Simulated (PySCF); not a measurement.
## Electronic structure of C2H12N2OSi3 in real space

The calculation's input:

```
{"job": {"kind": "nmr", "xc": "PBE0", "basis": "pcSseg-1"}, "charge": 0, "multiplicity": 1}
C     -1.108396    -0.631006     1.334199
N     -1.321927     0.096377     0.116282
Si    -2.807252     0.841068    -0.515632
C     -0.398474     0.325228    -0.812989
O     -0.813630     0.964891    -1.792363
Si     1.442889    -0.151811    -0.736940
N      1.454541    -1.843759    -0.361827
Si     2.590584     0.938975     0.946351
H     -0.095533    -0.472986     1.707910
H     -1.824403    -0.284739     2.077464
H     -1.258028    -1.703228     1.180358
H     -3.260797     0.140088    -1.705500
H     -2.658671     2.285892    -0.576824
H     -3.728285     0.515767     0.589979
H      1.929193     0.158071    -2.094222
H      0.865633    -2.469235    -0.890939
H      2.337463    -2.293920    -0.180472
H      1.803771     1.980584     1.615556
H      3.808283     1.586775     0.450540
H      3.037892     0.027650     2.007247
```

Launched as:

```sh
OMP_NUM_THREADS=1 python probes_run.py task.json out
```

Geometry: GFN2-xTB.

Computed with PBE0/pcSseg-1, SCF density, gas phase, non-relativistic (PySCF 2.14.0).

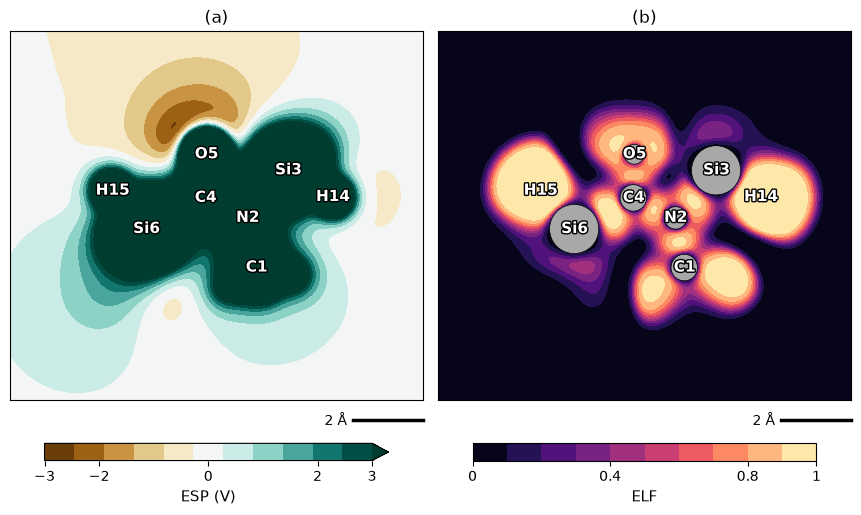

Figure 1. (a) molecular electrostatic potential; (b) ELF on the plane of atoms N2, C4 and O5. Grey discs cover the atomic cores in the ELF map.

### What does the map show?

The section cuts through C, N, Si, O and H sites. C–O (1.24 Å): the ELF peaks at about 0.85 between the atoms: a polar covalent bond. C–N (1.33 Å): the ELF peaks at about 0.90 between the atoms: a covalent bond. C–Si (1.90 Å): the ELF peaks at about 1 between the atoms, as expected for a covalent bond. C–N (1.43 Å): the ELF peaks at about 0.95 between the atoms: localised, covalent bonding. The ELF also peaks beside O5, away from the bonds: lone-pair regions. In this plane, outside the dense part of the molecule, the potential is most negative (−2.5 V) near O5.

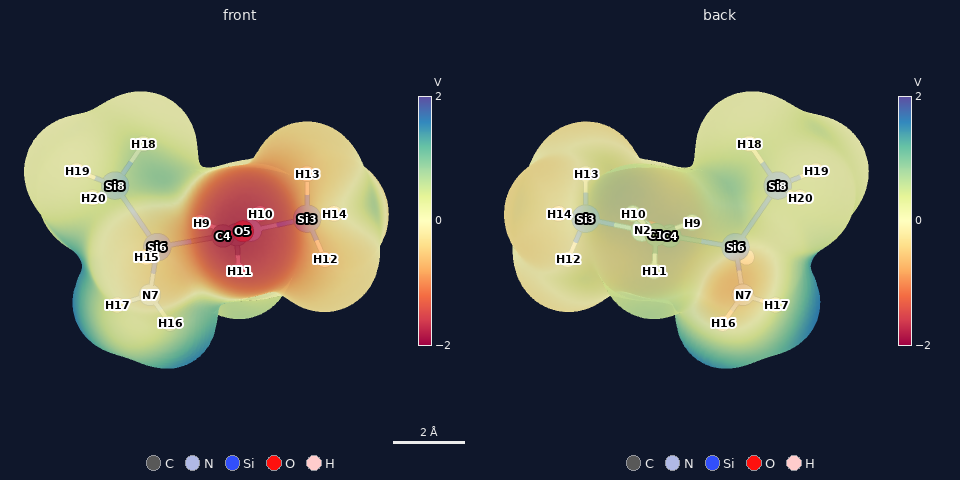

Figure 2. The molecular electrostatic potential painted on the density surface at 0.001 e/bohr³, seen from the front and from behind; the colour scale runs from red (negative) to blue (positive).

### Where is the surface potential most negative and most positive?

The most negative region (about −1.7 V) lies over O5, the most positive (about +1.6 V) over H16 and H17. O5 is a likely acceptor of a hydrogen bond.

### How polar is the molecule by this calculation?

Its dipole moment is 3.70 D.

Time and hardware: the PBE0/pcSseg-1 NMR shielding run behind this (20 atoms in its input) needed 2.6 min (wall time) on one thread of Intel Xeon at 2.5 GHz, with a peak memory of 1 GiB. The host was shared, so the time is rough.
